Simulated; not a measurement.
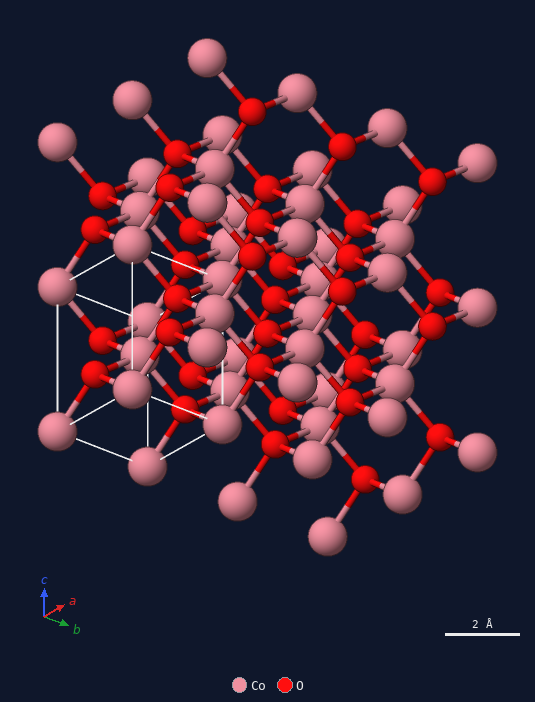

Fig. 1: The structure as given in the input (ball-and-stick view of the reduced cell, repeated 2 × 3 × 2, seen at an oblique angle). An atom can appear more than once, as a periodic image. Near neighbours in the periodic cell (some may lie outside the picture): Co has 4 O at 1.95 Å; O has 4 Co at 1.95 Å.

Single-point calculation, with input and output: CoO

CoO (4 atoms in the cell), computed with DFT r2SCAN, scalar-relativistic, plane waves, PAW.

The structure was built on a prototype by a generator; it need not be a known phase. The run did not end well.

### Input
```yaml
crystal:
  lattice:
    - [0.0, 2.263183546, 2.263183546]
    - [4.4705630899, 2.263183546, 2.263183546]
    - [4.4705630899, 4.526367092, 0.0]
  atoms:
    - { symbol: Co, position: [0.0, 0.0, 0.0], spin: 2.52 }
    - { symbol: O, position: [0.2500000061, 0.2499999939, 0.0] }
    - { symbol: Co, position: [0.0, 0.0, 0.5], spin: -2.52 }
    - { symbol: O, position: [0.2499999939, 0.2500000061, 0.5] }
basis:
  ecutwfc: 500
  ecutrho_ratio: 4
kpoints:
  mp_grid: { grid: [14, 14, 7] }
hamiltonian:
  xc: r2scan
scf:
  occupations: { method: gaussian, width: 0.05 }
  n_extra_bands: 19
output:
  forces: true
  stress: true
  eigenvalues: true
  populations: true
  dos: { projected: true, de: 0.02, nscf_kmesh: { grid: [21, 21, 11] } }
  bader: true
  write_density: true
  write_potential: true
  elf: true
  volumetric_format: npy
magnetization:
  spin_polarized: true
checkpoint:
  read: start.run
  write: ck
  compress: false
  write_wavefunctions: false
  write_every: 100000
```

Hardware: 2 threads of Arm Neoverse V2, 24 GiB of memory available, shared host.

Command:
```bash
dft run input.yaml --threads 2 --pin off --max-ram 2662MiB --backend cpu --events-out ev --progress --plain --runs-dir out
```

### Output
```
Warning: checkpoint.read: basis.fft_grid_basis: the saved state records [[1, 0, 0], [0, 1, -1], [-1, 1, 0]]; without it this run's FFT boxes would lie on [[1, 0, 0], [-1, 1, 0], [0, -1, 1]]; this run lays them on the saved basis, on which the saved density and orbitals are stored
scf.n_extra_bands = 19 over 23 filled bands (N_el = 46.0): the run solves 42 bands
Engine: dft, aarch64-unknown-linux-gnu
Pseudopotentials: kind: paw
Pseudopotential: Co, paw, valence charge 17, recommended cutoff 500 eV (meta_gga), Co.paw
Pseudopotential: O, paw, valence charge 6, recommended cutoff 500 eV (meta_gga), O.paw
Functional definition: r2SCAN
  parameter k0 = 0.174
  parameter k1 = 0.065
  parameter a1 = 4.9479
  exchange = r2scan_x(k0 = k0, k1 = k1, a1 = a1)
  correlation = r2scan_c
Crystal: 4 atoms, lattice volume = 45.796 Å³
Basis set: ecut = 500 eV, 1157 PW (Γ), FFT grids on a1, a2−a3, −a1+a2, exchange–correlation on 96×96×144 points (64 copies of the dense FFT grid, shifted against one another)
Bands: 42, of which v1, the nominal top of the filled ones, is band 23 counted from 1 (22 counted from 0)
Symmetry: 8 space group operations
Space group: P-4m2 (ITA 115), of the structure as read, at distance tolerance 3.6e-5 Å
Magnetic group: BNS 115.290 (UNI 950), of the structure as read, at distance tolerance 3.6e-5 Å
k-points: 144 of 1372 (time reversal used)
Non-local potential: Co, projectors of the file, l = 0: 3, l = 1: 2, l = 2: 3, l = 3: 1
Non-local potential: O, projectors of the file, l = 0: 2, l = 1: 2, l = 2: 1
PAW form: soft (Blöchl's): semilocal exchange-correlation on the pseudo side does not see the compensation charge
PAW frozen core: Co, regenerated for the run's functional (the file was generated under x = pbe(κ = 0.804, μ = 0.2195149727645171), c = pbe(β = 0.06672455060314922))
PAW frozen core: O, regenerated for the run's functional (the file was generated under x = pbe(κ = 0.804, μ = 0.2195149727645171), c = pbe(β = 0.06672455060314922))
PAW one-centre angular grid: Co, 590 points (default); XC on 160 Gauss nodes
PAW one-centre angular grid: O, 302 points (default); XC on 160 Gauss nodes
Initial density: read from a saved state, or passed on in memory by an earlier SCF of this step, an earlier step, the calling program or the single point that the run made first
Stability of the state it starts from, as read at its close in the collinear treatment: not read, because the mixer in use, unlike msr1, does not test its closes by its own steps (another_mixer); its run was given moments
Starting moments: Σ|m| = 5.04 μB on 2 of 4 sites; this step starts from the density that it was given
Initial wavefunctions: pseudopotential atomic-orbital guess
Functional: x = r2scan, c = r2scan; τ floored in thin density (d = 2e-4 eV/Å³)
the translation (0, 0, 0.5) carries every atom to within crystal.symmetry.tolerance of an atom of its element with the starting moment reversed, but both spin channels are solved: the run starts from a saved state that isn't shown to keep it, or this solve from the single point that its walk made first
iter 1 solved again at ethr=2.58e-8 eV; its pass at ethr=3.10e-3 eV (dr2=1.19e-5 eV) is discarded
SCF iter   1: F=—  HF=-11399.518120 eV  |F-HF|=—  |Δ(HF+E_count)|=         —  Δρ=4.20e-7 (↑4.13e-7 ↓4.20e-7)  dr2=3.58e-11  dr2_τ=2.37e-12  dr2_m=4.24e-11  M=0.000 μB ∫|m|=5.222 μB  β_m=0.30  ethr=2.58e-8  ⟨swp⟩=4.6  Hψ=94744  notcnv=0
eigensolver tolerance schedule: the retry pair's looser diagonalisation over-reported the residual by 331753.54 of it (diagonalisation noise at an unbounded share of the residual, at the tolerance the schedule requests for it); recorded, not acted on — ethr = c·dr2/N_el stays at c = 1.0e-1
preconditioner: auto → none  [insulator: Δε(μ)=0.505 eV  Ē_g=20.201 eV  σ=0.050 eV  W_gap=1.00  n_scr=14 (ndim 8)  ℏωp=30.1 eV  f_vac=0.040  D(μ)=0.00/eV (n_scr^D=0)  ε∞_Penn≈3.2]
SCF iter   2: F=-11399.518120 eV  HF=-11399.518120 eV  |F-HF|=2.00e-11  |Δ(HF+E_count)|=   3.65e-8  Δρ=2.51e-7 (↑2.51e-7 ↓2.43e-7)  dr2=1.86e-11  dr2_τ=1.41e-12  dr2_m=1.95e-11  M=0.000 μB ∫|m|=5.222 μB  ethr=1.00e-12  ⟨swp⟩=10.2  Hψ=62373  notcnv=0
SCF 1 converged in 2 iterations: F = -11399.518120 eV  dr2 = 1.86e-11
  greatest PAW one-centre occupation: 1.007 electrons in one spin orbital (limit 2), on the Co atom at site 2 (counted from 0), in its partial waves of l = 1
this state was not tested for a lower state beside it, because the mixer in use, unlike msr1, does not test its closes by its own steps (another_mixer; see scf.mixing.algorithm and scf.lower_state_search)
NSCF: frozen V_eff on 2276 k-points
the translation (0, 0, 0.5) carries every atom to within crystal.symmetry.tolerance of an atom of its element with the starting moment reversed, but both spin channels are solved: the SCF whose density it solves on was not solved under it
```

### What the run reported

```tsv
quantity	value
outcome	stopped at the time limit
space group (tolerance 0.01 Å)	I-4m2 (119)
wall time	4.9 min (CPU time 9.8 min)
peak memory	1.7 GiB
```

### What went wrong

The run was cut off by its time limit, so the output is incomplete. Notes on the run: the state was not tested for a lower one.
